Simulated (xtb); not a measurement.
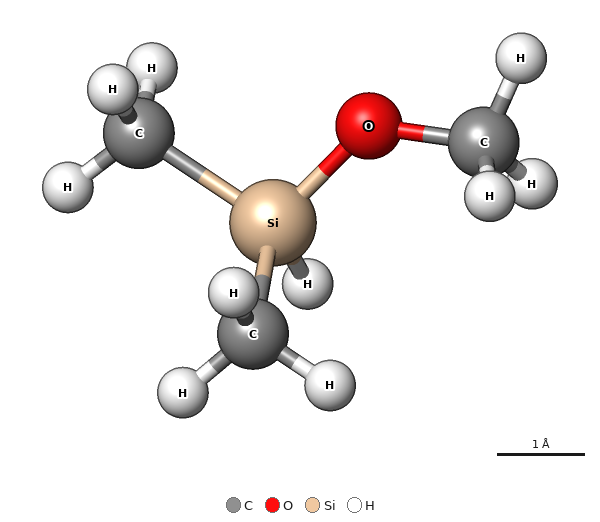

**Figure 1.** The structure (ball-and-stick view, seen at a tilt). Bond lengths as drawn: C–H 1.08 to 1.09 Å, C–O 1.39 Å, C–Si 1.89 to 1.91 Å, H–Si 1.47 Å and O–Si 1.63 Å.

Frequency calculation, with input and output: C3H10OSi (part 1 of 2)

System: C3H10OSi.
Method: GFN2-xTB (xtb 6.7.1 later snapshot).

The geometry was optimised with GFN2-xTB.

Input file (struc.xyz)
```
15
C3H10OSi
C     -0.976279     0.029711     2.095376
O      0.055252    -0.319799     1.223749
Si     0.004649    -0.465380    -0.399246
C      1.805266    -0.846300    -0.833685
C     -0.604387     1.131145    -1.242736
H     -1.789905    -0.698284     2.047292
H     -0.571051     0.047553     3.107901
H     -1.377751     1.016434     1.851804
H     -0.902523    -1.561584    -0.784223
H      2.466983    -0.029069    -0.564426
H      1.906183    -1.016981    -1.899957
H      2.155773    -1.735448    -0.320975
H     -0.014091     1.990101    -0.932150
H     -0.537727     1.064559    -2.323785
H     -1.641893     1.342442    -0.995739
```

File .CHRG
```
0
```

File .UHF
```
0
```

Run as:
```bash
xtb struc.xyz --ptb --raman --hess | tee xtb.out
```

Log
```
* xtb version 6.7.1
   ID    Z sym.   atoms
    1    6 C      1, 4, 5
    2    8 O      2
    3   14 Si     3
    4    1 H      6-15

           -------------------------------------------------
          |                Calculation Setup                |
           -------------------------------------------------

          program call               : xtb struc.xyz --ptb --raman --hess
          coordinate file            : struc.xyz
          omp threads                :                     1

           -------------------------------------------------
          |                 G F N 2 - x T B                 |
           -------------------------------------------------

      * Hamiltonian:
        H0-scaling (s, p, d)           1.850000    2.230000    2.230000
        zeta-weighting                 0.500000
      * Dispersion:
        s8                             2.700000
        a1                             0.520000
        a2                             5.000000
        s9                             5.000000
      * Repulsion:
        kExp                           1.500000    1.000000
        rExp                           1.000000
      * Coulomb:
        alpha                          2.000000
        third order                    shell-resolved
        anisotropic                    true
        a3                             3.000000
        a5                             4.000000
        cn-shift                       1.200000
        cn-exp                         4.000000
        max-rad                        5.000000

          ...................................................
          :                      SETUP                      :
          :.................................................:
          :  # basis functions                  36          :
          :  # atomic orbitals                  35          :
          :  # shells                           21          :
          :  # electrons                        32          :
          :  max. iterations                   250          :
          :  Hamiltonian                  GFN2-xTB          :
          :  restarted?                      false          :
          :  GBSA solvation                  false          :
          :  PC potential                    false          :
          :  electronic temp.          300.0000000     K    :
          :  accuracy                    1.0000000          :
          :  -> integral cutoff          0.2500000E+02      :
          :  -> integral neglect         0.1000000E-07      :
          :  -> SCF convergence          0.1000000E-05 Eh   :
          :  -> wf. convergence          0.1000000E-03 e    :
          :  Broyden damping             0.4000000          :
          :  net charge                          0          :
          :  unpaired electrons                  0          :
          ...................................................

 iter      E             dE          RMSdq      gap      omega  full diag
   1    -17.4651970 -0.174652E+02  0.530E+00    7.58       0.0  T
   2    -17.5470381 -0.818411E-01  0.289E+00    6.48       1.0  T
   3    -17.5464888  0.549247E-03  0.196E+00    7.17       1.0  T
   4    -17.5544041 -0.791530E-02  0.710E-01    6.73       1.0  T
   5    -17.5557347 -0.133056E-02  0.354E-01    6.89       1.0  T
   6    -17.5559496 -0.214975E-03  0.108E-01    6.83       1.0  T
   7    -17.5559504 -0.772530E-06  0.329E-02    6.83       1.0  T
   8    -17.5559521 -0.164006E-05  0.180E-02    6.83       1.4  T
   9    -17.5559519  0.140679E-06  0.863E-03    6.83       3.0  T
  10    -17.5559521 -0.225629E-06  0.380E-03    6.83       6.8  T
  11    -17.5559521 -0.404736E-08  0.122E-03    6.83      21.2  T
  12    -17.5559521 -0.612697E-09  0.170E-04    6.83     152.3  T
  13    -17.5559521 -0.104883E-09  0.575E-05    6.83     448.7  T

   *** convergence criteria satisfied after 13 iterations ***

         #    Occupation            Energy/Eh            Energy/eV
      -------------------------------------------------------------
         1        2.0000           -0.7602753             -20.6881
       ...           ...                  ...                  ...
        10        2.0000           -0.4604851             -12.5304
        11        2.0000           -0.4548912             -12.3782
        12        2.0000           -0.4545598             -12.3692
        13        2.0000           -0.4345328             -11.8242
        14        2.0000           -0.4318582             -11.7515
        15        2.0000           -0.3995364             -10.8719
        16        2.0000           -0.3899925             -10.6122 (HOMO)
        17                         -0.1389157              -3.7801 (LUMO)
        18                         -0.1323275              -3.6008
        19                         -0.1098034              -2.9879
        20                         -0.0127332              -0.3465
        21                          0.0055499               0.1510
       ...                                ...                  ...
        35                          0.7896781              21.4882
      -------------------------------------------------------------
                  HL-Gap            0.2510767 Eh            6.8321 eV
             Fermi-level           -0.2644541 Eh           -7.1962 eV

 SCC (total)                   0 d,  0 h,  0 min,  0.007 sec
 SCC setup                      ...        0 min,  0.000 sec (  1.154%)
 Dispersion                     ...        0 min,  0.000 sec (  0.826%)
 classical contributions        ...        0 min,  0.000 sec (  0.178%)
 integral evaluation            ...        0 min,  0.001 sec ( 11.559%)
 iterations                     ...        0 min,  0.004 sec ( 59.904%)
 molecular gradient             ...        0 min,  0.002 sec ( 25.286%)
 printout                       ...        0 min,  0.000 sec (  0.891%)

         :::::::::::::::::::::::::::::::::::::::::::::::::::::
         ::                     SUMMARY                     ::
         :::::::::::::::::::::::::::::::::::::::::::::::::::::
         :: total energy             -17.347359869721 Eh    ::
         :: gradient norm              0.000030479412 Eh/a0 ::
         :: HOMO-LUMO gap              6.832145373140 eV    ::
         ::.................................................::
         :: SCC energy               -17.555923890494 Eh    ::
         :: -> isotropic ES            0.036283314836 Eh    ::
         :: -> anisotropic ES          0.006404989525 Eh    ::
         :: -> anisotropic XC          0.003801330881 Eh    ::
         :: -> dispersion             -0.008081892409 Eh    ::
         :: repulsion energy           0.208564020773 Eh    ::
         :: add. restraining           0.000000000000 Eh    ::
         :: total charge              -0.000000000000 e     ::
         :::::::::::::::::::::::::::::::::::::::::::::::::::::

           -------------------------------------------------
          |                Numerical Hessian                |
           -------------------------------------------------
step length          :   0.00500
SCC accuracy         :   0.30000
Hessian scale factor :   1.00000
frozen atoms in %    :   0.00000    0
RMS gradient         :   0.00003
estimated CPU  time      0.01 min
Hessian matrix computed using GFN2-xTB.

           -------------------------------------------------
          |                      P T B                      |
           -------------------------------------------------

                              @@@ @

Calculating vibrational intensities using PTB ...
estimated CPU  time      0.09 min
... done.

writing file <hessian>, containing the non-mass-weighted Hessian matrix in atomic units (Eₕ/Bohr²).

 projected vibrational frequencies (cm⁻¹)
eigval :       -0.00    -0.00    -0.00    -0.00     0.00     0.00
eigval :       82.19    90.74    95.19   115.11   144.81   173.80
eigval :      250.47   288.52   635.20   653.27   692.79   750.61
eigval :      761.27   802.48   836.77   844.45   876.51  1132.84
eigval :     1134.32  1151.98  1376.07  1378.41  1416.39  1483.03
eigval :     1485.81  1488.74  1491.08  1491.92  1498.30  2156.67
eigval :     2944.11  2957.07  2987.92  3024.27  3028.15  3044.67
eigval :     3053.29  3056.85  3059.20
           -------------------------------------------------
          |                Property Printout                |
           -------------------------------------------------

    * Orbital Energies and Occupations

         #    Occupation            Energy/Eh            Energy/eV
      -------------------------------------------------------------
         1        2.0000           -0.7602756             -20.6882
       ...           ...                  ...                  ...
         4        2.0000           -0.5641530             -15.3514
         5        2.0000           -0.5532863             -15.0557
         6        2.0000           -0.5315342             -14.4638
         7        2.0000           -0.5285833             -14.3835
         8        2.0000           -0.5081501             -13.8275
         9        2.0000           -0.4637257             -12.6186
        10        2.0000           -0.4604850             -12.5304
        11        2.0000           -0.4548911             -12.3782
        12        2.0000           -0.4545596             -12.3692
        13        2.0000           -0.4345329             -11.8242
        14        2.0000           -0.4318583             -11.7515
        15        2.0000           -0.3995365             -10.8719
        16        2.0000           -0.3899925             -10.6122 (HOMO)
        17                         -0.1389163              -3.7801 (LUMO)
        18                         -0.1323279              -3.6008
        19                         -0.1098038              -2.9879
        20                         -0.0127336              -0.3465
        21                          0.0055495               0.1510
        22                          0.0957068               2.6043
        23                          0.1511000               4.1116
        24                          0.1868543               5.0846
        25                          0.2010378               5.4705
        26                          0.2078181               5.6550
        27                          0.2139496               5.8219
       ...                                ...                  ...
        35                          0.7896776              21.4882
      -------------------------------------------------------------
                  HL-Gap            0.2510762 Eh            6.8321 eV
             Fermi-level           -0.2644544 Eh           -7.1962 eV

     #   Z          covCN         q      C6AA      α(0)
     1   6          3.682     0.041    20.086     6.418
     2   8          1.621    -0.357    20.053     6.044
     3  14          3.493     0.523   100.270    19.392
     4   6          3.651    -0.202    24.847     7.159
     5   6          3.649    -0.205    24.939     7.174
     6   1          0.924     0.031     2.578     2.511
     7   1          0.924     0.051     2.304     2.374
     8   1          0.924     0.032     2.564     2.504
     9   1          0.915    -0.082     4.981     3.491
    10   1          0.925     0.038     2.473     2.459
    11   1          0.925     0.014     2.823     2.628
    12   1          0.925     0.031     2.573     2.509
    13   1          0.925     0.035     2.513     2.479
    14   1          0.925     0.028     2.618     2.530
    15   1          0.925     0.023     2.691     2.565

 Mol. C6AA /au·bohr⁶  :       2047.303397
 Mol. C8AA /au·bohr⁸  :      56664.780626
 Mol. α(0) /au        :         72.237271

Wiberg/Mayer (AO) data.
largest (>0.10) Wiberg bond orders for each atom

 ---------------------------------------------------------------------------
     #   Z sym  total        # sym  WBO       # sym  WBO       # sym  WBO
 ---------------------------------------------------------------------------
     1   6      3.950 --     2      1.000     8      0.985     6      0.984
                             7      0.981
     2   8      2.274 --     3      1.143     1      1.000
     3  14      3.847 --     2      1.143     5      0.898     4      0.887
                             9      0.878
     4   6      3.981 --    11      1.001    12      0.992    10      0.987
                             3      0.887
     5   6      3.978 --    14      0.993    15      0.990    13      0.984
                             3      0.898
     6   1      0.999 --     1      0.984
     7   1      0.997 --     1      0.981
     8   1      0.999 --     1      0.985
     9   1      0.993 --     3      0.878
    10   1      0.999 --     4      0.987
    11   1      1.000 --     4      1.001
    12   1      0.999 --     4      0.992
    13   1      0.999 --     5      0.984
    14   1      0.999 --     5      0.993
    15   1      0.999 --     5      0.990
 ---------------------------------------------------------------------------

Topologies differ in total number of bonds
Writing topology from bond orders to xtbtopo.mol
```

Timing: the xtb run behind this (15 atoms in its input) took 5.7 s (wall time) on one thread of Arm Neoverse V1. The host was shared, so the time is rough.
